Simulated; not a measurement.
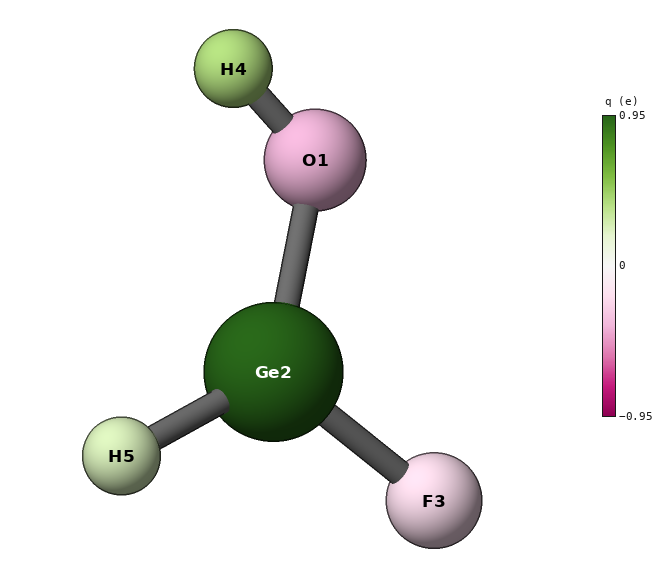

Atoms are coloured by their Mulliken charges. Charge +1, singlet. Computed geometry: PBE0-D4/def2-TZVP optimisation. No frequency run is at hand to confirm it as a minimum. Method: RKS PBE0-D4/def2-TZVP.

**Which atom carries the highest charge (most positive or least negative)?**

Ge2 (0.94 e).

**And the lowest?**

O1 (−0.38 e).

List the Mulliken charges.

```
atom  value (e)
  O1      −0.38
 Ge2       0.94
  F3      −0.20
  H4       0.39
  H5       0.24
```

Mulliken values depend strongly on the basis set and can even reverse the polarity of a bond.

The PBE0-D4/def2-TZVP run behind this (5 atoms in its input) took 12 s of wall time on 2 threads of Arm Neoverse V2. The host was shared with other jobs. The program was a development build.
